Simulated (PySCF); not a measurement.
## Run report: C$_{2}$H$_{7}$NSSi, geometry relaxation

- system: C$_{2}$H$_{7}$NSSi, SMILES CNC([SiH3])=S
- method: PBE0-D3(BJ)/def2-SVP geometry optimisation from the GFN2-xTB point and Hessian, gas phase (PySCF 2.14.0)

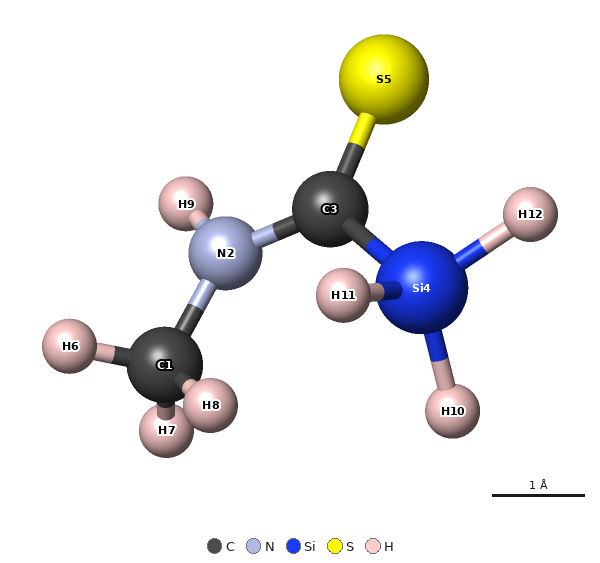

The starting structure (ball-and-stick view, seen at a tilt; atoms are numbered from 1 in the order of the input). Bond lengths as drawn: C–H 1.09 Å, C–N 1.33 to 1.44 Å, C–S 1.65 Å, C–Si 1.90 Å, H–N 1.01 Å and H–Si 1.45 to 1.47 Å.

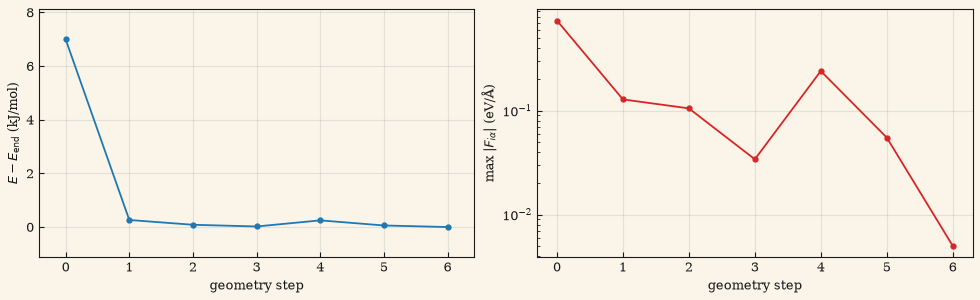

Progress of the relaxation, step by step (steps are counted from 0).

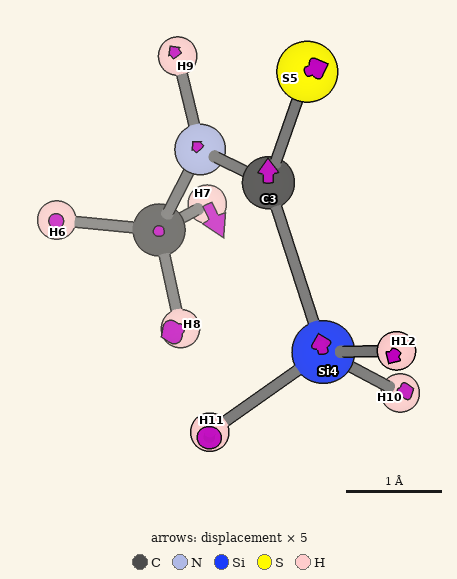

The starting structure with the displacements as pink arrows, magnified 5 times (ball-and-stick view, seen at a tilt). The two geometries are laid on each other by the best rigid fit. The largest move after the best rigid fit is that of H7, 0.082 Å. By element the largest moves are H 0.082 Å, S 0.060 Å, C 0.055 Å, Si 0.049 Å, N 0.025 Å. Distances before and after: Si4–H10 1.467 → 1.498 Å, Si4–H12 1.453 → 1.483 Å, C1–H6 1.092 → 1.101 Å, N2–C3 1.334 → 1.340 Å. Among the angles that change: N2–C3–S5 118.6° → 122.3°, N2–C3–Si4 123.4° → 120.6°, H10–Si4–H11 109.9° → 107.3°. The energy falls by 7.00 kJ/mol in 6 geometry steps. The largest force component goes from 0.73 to 0.005 eV/Å. (Atoms are counted from 1 in the order of the input.)

These pictures come from the run below.

The input
```
{"job": {"xc": "PBE0", "basis": "def2-SVP", "kind": "refine"}, "charge": 0, "multiplicity": 1}
C     -1.445273     0.082720     0.659909
N     -0.999602    -0.204044    -0.675975
C      0.256228    -0.228974    -1.124275
Si     1.764720     0.173778    -0.034979
S      0.524424    -0.623034    -2.706771
H     -2.208809     0.863659     0.639704
H     -1.875364    -0.810541     1.122067
H     -0.607864     0.422622     1.264084
H     -1.717973    -0.449685    -1.348970
H      1.760335    -0.758251     1.097199
H      1.611043     1.549254     0.450564
H      2.953198     0.020019    -0.856261
```

The first line tells a small driver script what to run in PySCF; the rest is the geometry in Å.

Launched with:
```bash
OMP_NUM_THREADS=1 python <driver script> task.json out
```

Output
```
step      E/eV     max force
  0    -22370.95950   0.8450
  1    -22371.02930   0.1497
  2    -22371.03115   0.1297
  3    -22371.03181   0.0508
  4    -22371.02945   0.2832
  5    -22371.03142   0.0776
  6    -22371.03203   0.0057
```

Trajectory as extended XYZ (Å, eV, eV/Å), 7 frames, from step=0 to step=6
```
12
Properties=species:S:1:pos:R:3:forces:R:3 step=0 energy=-22370.95950
C    -1.4453    0.0827    0.6599    0.0020  -0.1480  -0.3870
N    -0.9996   -0.2040   -0.6760   -0.1270   0.1910   0.7340
C     0.2562   -0.2290   -1.1243   -0.2190  -0.1440  -0.5170
Si    1.7647    0.1738   -0.0350   -0.7160  -0.1660  -0.4170
S     0.5244   -0.6230   -2.7068    0.4110  -0.0610  -0.3330
H    -2.2088    0.8637    0.6397   -0.1890   0.2600   0.1140
H    -1.8754   -0.8105    1.1221   -0.1110  -0.2070   0.2500
H    -0.6079    0.4226    1.2641    0.2300   0.1430   0.2780
H    -1.7180   -0.4497   -1.3490    0.0360  -0.0580  -0.2590
H     1.7603   -0.7583    1.0972    0.1010  -0.2930   0.5230
H     1.6110    1.5493    0.4506    0.0450   0.5250   0.2880
H     2.9532    0.0200   -0.8563    0.5370  -0.0400  -0.2740
12
Properties=species:S:1:pos:R:3:forces:R:3 step=1 energy=-22371.02930
C    -1.4341    0.0856    0.6563   -0.0470  -0.0600   0.0620
N    -1.0167   -0.1874   -0.6908   -0.0030   0.0050   0.0380
C     0.2346   -0.2356   -1.1654   -0.0310  -0.0210  -0.1080
Si    1.7262    0.1549   -0.0456   -0.0930  -0.0070  -0.0610
S     0.5545   -0.6262   -2.7425    0.0500  -0.0030  -0.0090
H    -2.2515    0.8239    0.6636    0.0300   0.0070   0.0360
H    -1.7881   -0.8282    1.1675    0.0200   0.0570   0.0010
H    -0.5972    0.4977    1.2363   -0.0270   0.0210   0.0140
H    -1.7369   -0.4312   -1.3677   -0.0030  -0.0060  -0.0490
H     1.7419   -0.7636    1.1280   -0.0040  -0.0930   0.1090
H     1.6201    1.5457    0.4829   -0.0200   0.1170   0.0420
H     2.9624    0.0018   -0.8361    0.1280  -0.0160  -0.0760
12
Properties=species:S:1:pos:R:3:forces:R:3 step=2 energy=-22371.03115
C    -1.4316    0.0833    0.6585   -0.0110   0.0540  -0.1010
N    -1.0157   -0.2147   -0.6862    0.0060   0.0170   0.0000
C     0.2334   -0.2473   -1.1706    0.0100  -0.0160   0.0010
Si    1.7214    0.1662   -0.0515   -0.0060  -0.0110  -0.0040
S     0.5613   -0.6422   -2.7445    0.0000   0.0060  -0.0040
H    -2.1779    0.8913    0.6693   -0.0440   0.0430  -0.0060
H    -1.8695   -0.7962    1.1511   -0.0380  -0.1050   0.0660
H    -0.5774    0.4177    1.2574    0.0810   0.0100   0.0410
H    -1.7373   -0.4545   -1.3644    0.0010  -0.0090   0.0000
H     1.7582   -0.7689    1.1181   -0.0020  -0.0030   0.0070
H     1.5805    1.5548    0.4918    0.0010   0.0140   0.0090
H     2.9698    0.0479   -0.8426    0.0010   0.0010  -0.0090
12
Properties=species:S:1:pos:R:3:forces:R:3 step=3 energy=-22371.03181
C    -1.4303    0.0894    0.6561    0.0300  -0.0340   0.0230
N    -1.0178   -0.1996   -0.6921    0.0030  -0.0100   0.0000
C     0.2326   -0.2452   -1.1734    0.0050   0.0170   0.0140
Si    1.7197    0.1572   -0.0485    0.0070   0.0080   0.0070
S     0.5629   -0.6416   -2.7462   -0.0070  -0.0060   0.0010
H    -2.2173    0.8586    0.6682   -0.0170   0.0150  -0.0050
H    -1.8143   -0.8083    1.1716    0.0080   0.0180  -0.0240
H    -0.5820    0.4742    1.2390   -0.0150   0.0000  -0.0150
H    -1.7386   -0.4461   -1.3689   -0.0020   0.0060   0.0070
H     1.7452   -0.7852    1.1174    0.0070   0.0130  -0.0140
H     1.5854    1.5459    0.5033    0.0050  -0.0260  -0.0080
H     2.9696    0.0383   -0.8401   -0.0230  -0.0010   0.0140
12
Properties=species:S:1:pos:R:3:forces:R:3 step=4 energy=-22371.02945
C    -1.4292    0.0924    0.6551   -0.0030  -0.0330   0.1980
N    -1.0198   -0.1760   -0.6985   -0.0100  -0.0200   0.0060
C     0.2318   -0.2365   -1.1757   -0.0040   0.0110   0.0080
Si    1.7195    0.1456   -0.0446    0.0010   0.0120   0.0030
S     0.5616   -0.6349   -2.7481   -0.0040  -0.0040   0.0040
H    -2.2808    0.7987    0.6683    0.1570  -0.1240   0.0160
H    -1.7313   -0.8336    1.1927    0.0660   0.2400  -0.1350
H    -0.5973    0.5557    1.2166   -0.1960  -0.0750  -0.0950
H    -1.7407   -0.4228   -1.3749   -0.0010   0.0090   0.0010
H     1.7258   -0.7927    1.1239    0.0030   0.0030  -0.0070
H     1.6062    1.5374    0.5027    0.0000  -0.0180  -0.0060
H     2.9694    0.0043   -0.8312   -0.0080  -0.0010   0.0070
12
Properties=species:S:1:pos:R:3:forces:R:3 step=5 energy=-22371.03142
C    -1.4339    0.0913    0.6553   -0.0550   0.0520  -0.0170
N    -1.0168   -0.1968   -0.6901   -0.0100   0.0220  -0.0050
C     0.2340   -0.2431   -1.1684   -0.0210  -0.0420  -0.0320
Si    1.7225    0.1576   -0.0473   -0.0030  -0.0020  -0.0080
S     0.5612   -0.6545   -2.7386    0.0140   0.0130   0.0050
H    -2.2267    0.8580    0.6619    0.0410  -0.0350   0.0100
H    -1.8176   -0.8085    1.1635   -0.0060  -0.0150   0.0360
H    -0.5902    0.4803    1.2398    0.0120   0.0060   0.0190
H    -1.7372   -0.4418   -1.3673    0.0040  -0.0100  -0.0140
H     1.7671   -0.7885    1.1110   -0.0160  -0.0300   0.0210
H     1.5916    1.5378    0.5164   -0.0090   0.0380   0.0090
H     2.9611    0.0458   -0.8499    0.0490   0.0030  -0.0230
12
Properties=species:S:1:pos:R:3:forces:R:3 step=6 energy=-22371.03203
C    -1.4317    0.0932    0.6553   -0.0020  -0.0020   0.0040
N    -1.0176   -0.1965   -0.6918    0.0020   0.0000  -0.0010
C     0.2331   -0.2461   -1.1712   -0.0020   0.0010  -0.0040
Si    1.7209    0.1557   -0.0478    0.0020   0.0050  -0.0020
S     0.5626   -0.6538   -2.7415    0.0000  -0.0010   0.0030
H    -2.2254    0.8567    0.6635    0.0030  -0.0030   0.0020
H    -1.8097   -0.8061    1.1709    0.0020   0.0040   0.0000
H    -0.5869    0.4867    1.2365   -0.0040   0.0020  -0.0030
H    -1.7383   -0.4439   -1.3682    0.0000   0.0000  -0.0020
H     1.7575   -0.7965    1.1080    0.0000  -0.0030   0.0020
H     1.5836    1.5371    0.5178   -0.0010  -0.0030   0.0000
H     2.9668    0.0510   -0.8453    0.0000  -0.0010   0.0000
```

Summary

- outcome: converged
- total energy: −822.120270 hartree
- hardware: 1 CPU thread, shared host
- wall time: 78 s
- peak memory: 0.55 GiB

Hardware: one thread of Arm Neoverse N1. The machine was shared with other jobs.
